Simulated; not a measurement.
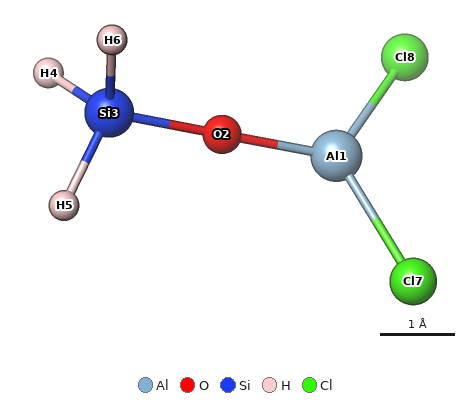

**Figure 1.** The input geometry (ball-and-stick view, seen at a tilt; atoms are numbered from 1 in the order of the input). Sticks mark near contacts.

## Molecular dynamics, with input and output: AlSiH3Cl2O (part 1 of 2)

The run: molecular dynamics of AlSiH3Cl2O. Method and program: RHF/def2-SVP.

It belongs to a series of runs on one base structure; here: dynamics from the start. Figures and captions count atoms from 1; the log counts them from 0 in places.

Input file
```yaml
crystal:
  periodic: [false, false, false]
  atoms:
    - { symbol: Al, position_ang: [-0.141335, -0.008551, -0.221108] }
    - { symbol: O, position_ang: [-0.750751, -0.231664, 1.311089] }
    - { symbol: Si, position_ang: [-1.360718, -0.451763, 2.820322] }
    - { symbol: H, position_ang: [-2.515387, -1.374856, 2.765092] }
    - { symbol: H, position_ang: [-0.323247, -1.028041, 3.703619] }
    - { symbol: H, position_ang: [-1.802793, 0.847001, 3.373854] }
    - { symbol: Cl, position_ang: [1.917147, 0.092693, -0.536634] }
    - { symbol: Cl, position_ang: [-1.425916, 0.174481, -1.853233] }
basis:
  gaussian: { orbitals: def2-SVP }
hamiltonian:
  xc: hf
md:
  timestep: 0.5
  n_steps: 166
  ensemble: nve
  temperature: 500.0
  initial_velocities: maxwell_boltzmann
  seed: 398659
  masses: [{ species: H, mass: 10.0 }]
```

Hardware: 2 threads of Arm Neoverse V2, 24 GiB of memory available, shared host.

Command:
```bash
dft run input.yaml --threads 2 --pin off --max-ram 3072MiB --backend cpu --events-out ev --progress --plain --runs-dir out
```

Log
```
Engine: dft, aarch64-unknown-linux-gnu
Functional definition: HF
  exchange = exact_x
  correlation = 0
982 factors; integrals over basis functions are off by at most 3.6e-4 eV
mean field evaluation 1: about -41527.0882 eV, gradient 3.7e1 eV
mean field evaluation 2: about -41527.0924 eV, gradient 3.7e1 eV
mean field evaluation 4: about -41530.0593 eV, gradient 2.8e0 eV
mean field evaluation 8: about -41530.0876 eV, gradient 8.5e-5 eV
mean field -41530.08757892 eV, -1526.2025684211 hartree, gradient 1.2e-5 eV, S^2 0.000000; 0 other end points of the search recorded, 0 dependent functions left out
the calculation of the forces begins
reference -41530.08757892 eV, -1526.2025684211 hartree; 36, 36 occupied and 65, 65 virtual orbitals, 982 factors
md step     0: t =     0.00 fs  T =   500.0 K  F+E_penalty+E_count = -41530.08757892 eV  E_kin = 0.387780 eV  conserved = -41529.69979893 eV  (26 SCF iters)
these checks for a lower state are left out or cut short: starts, cluster_reference, orbital_swaps, neighbouring_geometries, increment
982 factors; integrals over basis functions are off by at most 3.6e-4 eV
mean field evaluation 16: about -41530.0862 eV, gradient 8.6e-5 eV
mean field -41530.08621777 eV, -1526.2025183997 hartree, gradient 8.6e-5 eV, S^2 0.000000; 0 other end points of the search recorded, 0 dependent functions left out
the calculation of the forces begins
reference -41530.08621777 eV, -1526.2025183997 hartree; 36, 36 occupied and 65, 65 virtual orbitals, 982 factors
md step     1: t =     0.50 fs  T =   498.2 K  F+E_penalty+E_count = -41530.08621777 eV  E_kin = 0.386418 eV  conserved = -41529.69979986 eV  (23 SCF iters)
[... from here on the SCF iterations and repeated set-up lines of each step are left out, up to the last step ...]
md step     2: t =     1.00 fs  T =   493.0 K  F+E_penalty+E_count = -41530.08218329 eV  E_kin = 0.382387 eV  conserved = -41529.69979657 eV  (23 SCF iters)
md step     3: t =     1.50 fs  T =   484.5 K  F+E_penalty+E_count = -41530.07553968 eV  E_kin = 0.375751 eV  conserved = -41529.69978911 eV  (23 SCF iters)
md step     4: t =     2.00 fs  T =   472.7 K  F+E_penalty+E_count = -41530.06641853 eV  E_kin = 0.366641 eV  conserved = -41529.69977749 eV  (23 SCF iters)
md step     5: t =     2.50 fs  T =   458.1 K  F+E_penalty+E_count = -41530.05501822 eV  E_kin = 0.355256 eV  conserved = -41529.69976239 eV  (23 SCF iters)
md step     6: t =     3.00 fs  T =   440.8 K  F+E_penalty+E_count = -41530.04159855 eV  E_kin = 0.341855 eV  conserved = -41529.69974308 eV  (23 SCF iters)
md step     7: t =     3.50 fs  T =   421.3 K  F+E_penalty+E_count = -41530.02647846 eV  E_kin = 0.326758 eV  conserved = -41529.69972065 eV  (23 SCF iters)
md step     8: t =     4.00 fs  T =   400.1 K  F+E_penalty+E_count = -41530.01002594 eV  E_kin = 0.310330 eV  conserved = -41529.69969564 eV  (23 SCF iters)
md step     9: t =     4.50 fs  T =   377.8 K  F+E_penalty+E_count = -41529.99264884 eV  E_kin = 0.292980 eV  conserved = -41529.69966879 eV  (24 SCF iters)
md step    10: t =     5.00 fs  T =   354.8 K  F+E_penalty+E_count = -41529.97478280 eV  E_kin = 0.275142 eV  conserved = -41529.69964097 eV  (24 SCF iters)
md step    11: t =     5.50 fs  T =   331.7 K  F+E_penalty+E_count = -41529.95687757 eV  E_kin = 0.257264 eV  conserved = -41529.69961312 eV  (24 SCF iters)
md step    12: t =     6.00 fs  T =   309.2 K  F+E_penalty+E_count = -41529.93938195 eV  E_kin = 0.239796 eV  conserved = -41529.69958629 eV  (24 SCF iters)
md step    13: t =     6.50 fs  T =   287.7 K  F+E_penalty+E_count = -41529.92272767 eV  E_kin = 0.223166 eV  conserved = -41529.69956126 eV  (24 SCF iters)
md step    14: t =     7.00 fs  T =   267.9 K  F+E_penalty+E_count = -41529.90731436 eV  E_kin = 0.207775 eV  conserved = -41529.69953928 eV  (24 SCF iters)
md step    15: t =     7.50 fs  T =   250.1 K  F+E_penalty+E_count = -41529.89349407 eV  E_kin = 0.193972 eV  conserved = -41529.69952158 eV  (24 SCF iters)
md step    16: t =     8.00 fs  T =   234.7 K  F+E_penalty+E_count = -41529.88155649 eV  E_kin = 0.182049 eV  conserved = -41529.69950789 eV  (24 SCF iters)
md step    17: t =     8.50 fs  T =   222.1 K  F+E_penalty+E_count = -41529.87172075 eV  E_kin = 0.172222 eV  conserved = -41529.69949919 eV  (24 SCF iters)
md step    18: t =     9.00 fs  T =   212.3 K  F+E_penalty+E_count = -41529.86412567 eV  E_kin = 0.164630 eV  conserved = -41529.69949575 eV  (20 SCF iters)
md step    19: t =     9.50 fs  T =   205.4 K  F+E_penalty+E_count = -41529.85882602 eV  E_kin = 0.159328 eV  conserved = -41529.69949763 eV  (24 SCF iters)
md step    20: t =    10.00 fs  T =   201.5 K  F+E_penalty+E_count = -41529.85579222 eV  E_kin = 0.156288 eV  conserved = -41529.69950454 eV  (24 SCF iters)
md step    21: t =    10.50 fs  T =   200.4 K  F+E_penalty+E_count = -41529.85491416 eV  E_kin = 0.155398 eV  conserved = -41529.69951601 eV  (24 SCF iters)
md step    22: t =    11.00 fs  T =   201.8 K  F+E_penalty+E_count = -41529.85600857 eV  E_kin = 0.156477 eV  conserved = -41529.69953141 eV  (27 SCF iters)
md step    23: t =    11.50 fs  T =   205.4 K  F+E_penalty+E_count = -41529.85882945 eV  E_kin = 0.159280 eV  conserved = -41529.69954978 eV  (24 SCF iters)
md step    24: t =    12.00 fs  T =   210.8 K  F+E_penalty+E_count = -41529.86308158 eV  E_kin = 0.163511 eV  conserved = -41529.69957033 eV  (24 SCF iters)
md step    25: t =    12.50 fs  T =   217.7 K  F+E_penalty+E_count = -41529.86843484 eV  E_kin = 0.168843 eV  conserved = -41529.69959200 eV  (24 SCF iters)
md step    26: t =    13.00 fs  T =   225.5 K  F+E_penalty+E_count = -41529.87453996 eV  E_kin = 0.174926 eV  conserved = -41529.69961384 eV  (24 SCF iters)
md step    27: t =    13.50 fs  T =   233.9 K  F+E_penalty+E_count = -41529.88104329 eV  E_kin = 0.181409 eV  conserved = -41529.69963443 eV  (24 SCF iters)
md step    28: t =    14.00 fs  T =   242.3 K  F+E_penalty+E_count = -41529.88760340 eV  E_kin = 0.187949 eV  conserved = -41529.69965417 eV  (24 SCF iters)
md step    29: t =    14.50 fs  T =   250.4 K  F+E_penalty+E_count = -41529.89390002 eV  E_kin = 0.194229 eV  conserved = -41529.69967148 eV  (24 SCF iters)
md step    30: t =    15.00 fs  T =   257.8 K  F+E_penalty+E_count = -41529.89964789 eV  E_kin = 0.199962 eV  conserved = -41529.69968608 eV  (23 SCF iters)
md step    31: t =    15.50 fs  T =   264.2 K  F+E_penalty+E_count = -41529.90460357 eV  E_kin = 0.204906 eV  conserved = -41529.69969759 eV  (23 SCF iters)
md step    32: t =    16.00 fs  T =   269.3 K  F+E_penalty+E_count = -41529.90857140 eV  E_kin = 0.208865 eV  conserved = -41529.69970591 eV  (23 SCF iters)
md step    33: t =    16.50 fs  T =   273.0 K  F+E_penalty+E_count = -41529.91140639 eV  E_kin = 0.211695 eV  conserved = -41529.69971098 eV  (23 SCF iters)
md step    34: t =    17.00 fs  T =   275.0 K  F+E_penalty+E_count = -41529.91301508 eV  E_kin = 0.213302 eV  conserved = -41529.69971291 eV  (23 SCF iters)
md step    35: t =    17.50 fs  T =   275.5 K  F+E_penalty+E_count = -41529.91335421 eV  E_kin = 0.213642 eV  conserved = -41529.69971190 eV  (23 SCF iters)
md step    36: t =    18.00 fs  T =   274.3 K  F+E_penalty+E_count = -41529.91242778 eV  E_kin = 0.212719 eV  conserved = -41529.69970830 eV  (23 SCF iters)
md step    37: t =    18.50 fs  T =   271.5 K  F+E_penalty+E_count = -41529.91028194 eV  E_kin = 0.210580 eV  conserved = -41529.69970183 eV  (23 SCF iters)
md step    38: t =    19.00 fs  T =   267.3 K  F+E_penalty+E_count = -41529.90700222 eV  E_kin = 0.207308 eV  conserved = -41529.69969395 eV  (23 SCF iters)
md step    39: t =    19.50 fs  T =   261.8 K  F+E_penalty+E_count = -41529.90270441 eV  E_kin = 0.203020 eV  conserved = -41529.69968453 eV  (23 SCF iters)
md step    40: t =    20.00 fs  T =   255.1 K  F+E_penalty+E_count = -41529.89753065 eV  E_kin = 0.197857 eV  conserved = -41529.69967396 eV  (23 SCF iters)
md step    41: t =    20.50 fs  T =   247.5 K  F+E_penalty+E_count = -41529.89164329 eV  E_kin = 0.191980 eV  conserved = -41529.69966291 eV  (23 SCF iters)
md step    42: t =    21.00 fs  T =   239.3 K  F+E_penalty+E_count = -41529.88521795 eV  E_kin = 0.185567 eV  conserved = -41529.69965103 eV  (23 SCF iters)
md step    43: t =    21.50 fs  T =   230.5 K  F+E_penalty+E_count = -41529.87844034 eV  E_kin = 0.178801 eV  conserved = -41529.69963896 eV  (23 SCF iters)
md step    44: t =    22.00 fs  T =   221.6 K  F+E_penalty+E_count = -41529.87150004 eV  E_kin = 0.171873 eV  conserved = -41529.69962690 eV  (24 SCF iters)
md step    45: t =    22.50 fs  T =   212.7 K  F+E_penalty+E_count = -41529.86458696 eV  E_kin = 0.164972 eV  conserved = -41529.69961516 eV  (24 SCF iters)
md step    46: t =    23.00 fs  T =   204.1 K  F+E_penalty+E_count = -41529.85788726 eV  E_kin = 0.158284 eV  conserved = -41529.69960367 eV  (27 SCF iters)
md step    47: t =    23.50 fs  T =   196.0 K  F+E_penalty+E_count = -41529.85158128 eV  E_kin = 0.151988 eV  conserved = -41529.69959298 eV  (24 SCF iters)
md step    48: t =    24.00 fs  T =   188.6 K  F+E_penalty+E_count = -41529.84583954 eV  E_kin = 0.146257 eV  conserved = -41529.69958303 eV  (24 SCF iters)
md step    49: t =    24.50 fs  T =   182.1 K  F+E_penalty+E_count = -41529.84082134 eV  E_kin = 0.141247 eV  conserved = -41529.69957394 eV  (24 SCF iters)
md step    50: t =    25.00 fs  T =   176.8 K  F+E_penalty+E_count = -41529.83667246 eV  E_kin = 0.137107 eV  conserved = -41529.69956582 eV  (24 SCF iters)
md step    51: t =    25.50 fs  T =   172.7 K  F+E_penalty+E_count = -41529.83352328 eV  E_kin = 0.133965 eV  conserved = -41529.69955873 eV  (24 SCF iters)
md step    52: t =    26.00 fs  T =   170.1 K  F+E_penalty+E_count = -41529.83148712 eV  E_kin = 0.131934 eV  conserved = -41529.69955283 eV  (24 SCF iters)
md step    53: t =    26.50 fs  T =   169.1 K  F+E_penalty+E_count = -41529.83065848 eV  E_kin = 0.131110 eV  conserved = -41529.69954819 eV  (24 SCF iters)
md step    54: t =    27.00 fs  T =   169.6 K  F+E_penalty+E_count = -41529.83111147 eV  E_kin = 0.131567 eV  conserved = -41529.69954490 eV  (24 SCF iters)
md step    55: t =    27.50 fs  T =   171.9 K  F+E_penalty+E_count = -41529.83289837 eV  E_kin = 0.133355 eV  conserved = -41529.69954306 eV  (24 SCF iters)
md step    56: t =    28.00 fs  T =   176.0 K  F+E_penalty+E_count = -41529.83604814 eV  E_kin = 0.136505 eV  conserved = -41529.69954274 eV  (24 SCF iters)
md step    57: t =    28.50 fs  T =   181.8 K  F+E_penalty+E_count = -41529.84056528 eV  E_kin = 0.141021 eV  conserved = -41529.69954400 eV  (24 SCF iters)
md step    58: t =    29.00 fs  T =   189.4 K  F+E_penalty+E_count = -41529.84642869 eV  E_kin = 0.146882 eV  conserved = -41529.69954692 eV  (24 SCF iters)
md step    59: t =    29.50 fs  T =   198.6 K  F+E_penalty+E_count = -41529.85359102 eV  E_kin = 0.154040 eV  conserved = -41529.69955149 eV  (24 SCF iters)
md step    60: t =    30.00 fs  T =   209.4 K  F+E_penalty+E_count = -41529.86197816 eV  E_kin = 0.162420 eV  conserved = -41529.69955775 eV  (24 SCF iters)
md step    61: t =    30.50 fs  T =   221.7 K  F+E_penalty+E_count = -41529.87148932 eV  E_kin = 0.171924 eV  conserved = -41529.69956574 eV  (24 SCF iters)
md step    62: t =    31.00 fs  T =   235.2 K  F+E_penalty+E_count = -41529.88199711 eV  E_kin = 0.182422 eV  conserved = -41529.69957523 eV  (24 SCF iters)
md step    63: t =    31.50 fs  T =   249.8 K  F+E_penalty+E_count = -41529.89334896 eV  E_kin = 0.193763 eV  conserved = -41529.69958628 eV  (24 SCF iters)
md step    64: t =    32.00 fs  T =   265.3 K  F+E_penalty+E_count = -41529.90536808 eV  E_kin = 0.205769 eV  conserved = -41529.69959879 eV  (24 SCF iters)
md step    65: t =    32.50 fs  T =   281.4 K  F+E_penalty+E_count = -41529.91785547 eV  E_kin = 0.218243 eV  conserved = -41529.69961259 eV  (24 SCF iters)
md step    66: t =    33.00 fs  T =   297.8 K  F+E_penalty+E_count = -41529.93059248 eV  E_kin = 0.230965 eV  conserved = -41529.69962745 eV  (24 SCF iters)
md step    67: t =    33.50 fs  T =   314.2 K  F+E_penalty+E_count = -41529.94334426 eV  E_kin = 0.243701 eV  conserved = -41529.69964340 eV  (23 SCF iters)
md step    68: t =    34.00 fs  T =   330.3 K  F+E_penalty+E_count = -41529.95586247 eV  E_kin = 0.256203 eV  conserved = -41529.69965971 eV  (23 SCF iters)
md step    69: t =    34.50 fs  T =   345.8 K  F+E_penalty+E_count = -41529.96789112 eV  E_kin = 0.268215 eV  conserved = -41529.69967628 eV  (27 SCF iters)
md step    70: t =    35.00 fs  T =   360.4 K  F+E_penalty+E_count = -41529.97917086 eV  E_kin = 0.279478 eV  conserved = -41529.69969278 eV  (23 SCF iters)
md step    71: t =    35.50 fs  T =   373.6 K  F+E_penalty+E_count = -41529.98944485 eV  E_kin = 0.289736 eV  conserved = -41529.69970879 eV  (23 SCF iters)
md step    72: t =    36.00 fs  T =   385.2 K  F+E_penalty+E_count = -41529.99846477 eV  E_kin = 0.298741 eV  conserved = -41529.69972342 eV  (23 SCF iters)
md step    73: t =    36.50 fs  T =   394.9 K  F+E_penalty+E_count = -41530.00599962 eV  E_kin = 0.306263 eV  conserved = -41529.69973711 eV  (23 SCF iters)
md step    74: t =    37.00 fs  T =   402.4 K  F+E_penalty+E_count = -41530.01184036 eV  E_kin = 0.312091 eV  conserved = -41529.69974898 eV  (23 SCF iters)
md step    75: t =    37.50 fs  T =   407.5 K  F+E_penalty+E_count = -41530.01580902 eV  E_kin = 0.316051 eV  conserved = -41529.69975845 eV  (23 SCF iters)
md step    76: t =    38.00 fs  T =   410.0 K  F+E_penalty+E_count = -41530.01776614 eV  E_kin = 0.318001 eV  conserved = -41529.69976515 eV  (23 SCF iters)
md step    77: t =    38.50 fs  T =   409.8 K  F+E_penalty+E_count = -41530.01761733 eV  E_kin = 0.317849 eV  conserved = -41529.69976853 eV  (25 SCF iters)
md step    78: t =    39.00 fs  T =   406.9 K  F+E_penalty+E_count = -41530.01532018 eV  E_kin = 0.315552 eV  conserved = -41529.69976836 eV  (25 SCF iters)
md step    79: t =    39.50 fs  T =   401.2 K  F+E_penalty+E_count = -41530.01088896 eV  E_kin = 0.311125 eV  conserved = -41529.69976436 eV  (25 SCF iters)
md step    80: t =    40.00 fs  T =   392.8 K  F+E_penalty+E_count = -41530.00439836 eV  E_kin = 0.304642 eV  conserved = -41529.69975644 eV  (25 SCF iters)
md step    81: t =    40.50 fs  T =   382.0 K  F+E_penalty+E_count = -41529.99598501 eV  E_kin = 0.296240 eV  conserved = -41529.69974461 eV  (25 SCF iters)
md step    82: t =    41.00 fs  T =   368.9 K  F+E_penalty+E_count = -41529.98584666 eV  E_kin = 0.286118 eV  conserved = -41529.69972915 eV  (25 SCF iters)
md step    83: t =    41.50 fs  T =   354.0 K  F+E_penalty+E_count = -41529.97423904 eV  E_kin = 0.274528 eV  conserved = -41529.69971078 eV  (25 SCF iters)
md step    84: t =    42.00 fs  T =   337.5 K  F+E_penalty+E_count = -41529.96146809 eV  E_kin = 0.261779 eV  conserved = -41529.69968919 eV  (25 SCF iters)
md step    85: t =    42.50 fs  T =   320.1 K  F+E_penalty+E_count = -41529.94788371 eV  E_kin = 0.248218 eV  conserved = -41529.69966557 eV  (25 SCF iters)
md step    86: t =    43.00 fs  T =   302.0 K  F+E_penalty+E_count = -41529.93386633 eV  E_kin = 0.234226 eV  conserved = -41529.69964075 eV  (25 SCF iters)
md step    87: t =    43.50 fs  T =   283.9 K  F+E_penalty+E_count = -41529.91981407 eV  E_kin = 0.220198 eV  conserved = -41529.69961573 eV  (26 SCF iters)
md step    88: t =    44.00 fs  T =   266.3 K  F+E_penalty+E_count = -41529.90612752 eV  E_kin = 0.206536 eV  conserved = -41529.69959146 eV  (26 SCF iters)
md step    89: t =    44.50 fs  T =   249.7 K  F+E_penalty+E_count = -41529.89319415 eV  E_kin = 0.193625 eV  conserved = -41529.69956896 eV  (26 SCF iters)
md step    90: t =    45.00 fs  T =   234.4 K  F+E_penalty+E_count = -41529.88137258 eV  E_kin = 0.181823 eV  conserved = -41529.69954917 eV  (26 SCF iters)
md step    91: t =    45.50 fs  T =   221.1 K  F+E_penalty+E_count = -41529.87097789 eV  E_kin = 0.171445 eV  conserved = -41529.69953291 eV  (27 SCF iters)
md step    92: t =    46.00 fs  T =   209.8 K  F+E_penalty+E_count = -41529.86226889 eV  E_kin = 0.162748 eV  conserved = -41529.69952082 eV  (26 SCF iters)
md step    93: t =    46.50 fs  T =   201.0 K  F+E_penalty+E_count = -41529.85543799 eV  E_kin = 0.155925 eV  conserved = -41529.69951334 eV  (26 SCF iters)
md step    94: t =    47.00 fs  T =   194.8 K  F+E_penalty+E_count = -41529.85060421 eV  E_kin = 0.151094 eV  conserved = -41529.69951066 eV  (26 SCF iters)
md step    95: t =    47.50 fs  T =   191.2 K  F+E_penalty+E_count = -41529.84781044 eV  E_kin = 0.148297 eV  conserved = -41529.69951328 eV  (26 SCF iters)
md step    96: t =    48.00 fs  T =   190.2 K  F+E_penalty+E_count = -41529.84702166 eV  E_kin = 0.147502 eV  conserved = -41529.69951994 eV  (25 SCF iters)
md step    97: t =    48.50 fs  T =   191.6 K  F+E_penalty+E_count = -41529.84813186 eV  E_kin = 0.148601 eV  conserved = -41529.69953065 eV  (26 SCF iters)
md step    98: t =    49.00 fs  T =   195.2 K  F+E_penalty+E_count = -41529.85096911 eV  E_kin = 0.151424 eV  conserved = -41529.69954487 eV  (26 SCF iters)
md step    99: t =    49.50 fs  T =   200.8 K  F+E_penalty+E_count = -41529.85530541 eV  E_kin = 0.155744 eV  conserved = -41529.69956177 eV  (26 SCF iters)
md step   100: t =    50.00 fs  T =   208.0 K  F+E_penalty+E_count = -41529.86086840 eV  E_kin = 0.161288 eV  conserved = -41529.69958060 eV  (26 SCF iters)
md step   101: t =    50.50 fs  T =   216.3 K  F+E_penalty+E_count = -41529.86735380 eV  E_kin = 0.167753 eV  conserved = -41529.69960050 eV  (26 SCF iters)
md step   102: t =    51.00 fs  T =   225.4 K  F+E_penalty+E_count = -41529.87443843 eV  E_kin = 0.174818 eV  conserved = -41529.69962069 eV  (26 SCF iters)
md step   103: t =    51.50 fs  T =   234.9 K  F+E_penalty+E_count = -41529.88179296 eV  E_kin = 0.182153 eV  conserved = -41529.69964042 eV  (26 SCF iters)
md step   104: t =    52.00 fs  T =   244.3 K  F+E_penalty+E_count = -41529.88909377 eV  E_kin = 0.189435 eV  conserved = -41529.69965903 eV  (26 SCF iters)
md step   105: t =    52.50 fs  T =   253.2 K  F+E_penalty+E_count = -41529.89603321 eV  E_kin = 0.196358 eV  conserved = -41529.69967546 eV  (26 SCF iters)
md step   106: t =    53.00 fs  T =   261.3 K  F+E_penalty+E_count = -41529.90233071 eV  E_kin = 0.202640 eV  conserved = -41529.69969029 eV  (26 SCF iters)
md step   107: t =    53.50 fs  T =   268.2 K  F+E_penalty+E_count = -41529.90773680 eV  E_kin = 0.208035 eV  conserved = -41529.69970217 eV  (26 SCF iters)
md step   108: t =    54.00 fs  T =   273.8 K  F+E_penalty+E_count = -41529.91204281 eV  E_kin = 0.212331 eV  conserved = -41529.69971177 eV  (25 SCF iters)
md step   109: t =    54.50 fs  T =   277.7 K  F+E_penalty+E_count = -41529.91508188 eV  E_kin = 0.215363 eV  conserved = -41529.69971848 eV  (25 SCF iters)
md step   110: t =    55.00 fs  T =   279.8 K  F+E_penalty+E_count = -41529.91673337 eV  E_kin = 0.217011 eV  conserved = -41529.69972227 eV  (25 SCF iters)
md step   111: t =    55.50 fs  T =   280.1 K  F+E_penalty+E_count = -41529.91692364 eV  E_kin = 0.217201 eV  conserved = -41529.69972312 eV  (25 SCF iters)
md step   112: t =    56.00 fs  T =   278.4 K  F+E_penalty+E_count = -41529.91562674 eV  E_kin = 0.215905 eV  conserved = -41529.69972162 eV  (27 SCF iters)
md step   113: t =    56.50 fs  T =   274.8 K  F+E_penalty+E_count = -41529.91286140 eV  E_kin = 0.213144 eV  conserved = -41529.69971697 eV  (26 SCF iters)
md step   114: t =    57.00 fs  T =   269.5 K  F+E_penalty+E_count = -41529.90869207 eV  E_kin = 0.208982 eV  conserved = -41529.69970976 eV  (26 SCF iters)
md step   115: t =    57.50 fs  T =   262.4 K  F+E_penalty+E_count = -41529.90322413 eV  E_kin = 0.203524 eV  conserved = -41529.69970017 eV  (26 SCF iters)
md step   116: t =    58.00 fs  T =   253.9 K  F+E_penalty+E_count = -41529.89660108 eV  E_kin = 0.196913 eV  conserved = -41529.69968839 eV  (26 SCF iters)
md step   117: t =    58.50 fs  T =   244.1 K  F+E_penalty+E_count = -41529.88900073 eV  E_kin = 0.189326 eV  conserved = -41529.69967507 eV  (26 SCF iters)
md step   118: t =    59.00 fs  T =   233.3 K  F+E_penalty+E_count = -41529.88062954 eV  E_kin = 0.180969 eV  conserved = -41529.69966030 eV  (26 SCF iters)
md step   119: t =    59.50 fs  T =   221.9 K  F+E_penalty+E_count = -41529.87171824 eV  E_kin = 0.172074 eV  conserved = -41529.69964451 eV  (26 SCF iters)
md step   120: t =    60.00 fs  T =   210.0 K  F+E_penalty+E_count = -41529.86251559 eV  E_kin = 0.162888 eV  conserved = -41529.69962796 eV  (26 SCF iters)
```

The run behind this (8 atoms in its input) took 2.8 min of wall time on 2 threads of Arm Neoverse V2. The machine was shared with other jobs. The program was a development build.
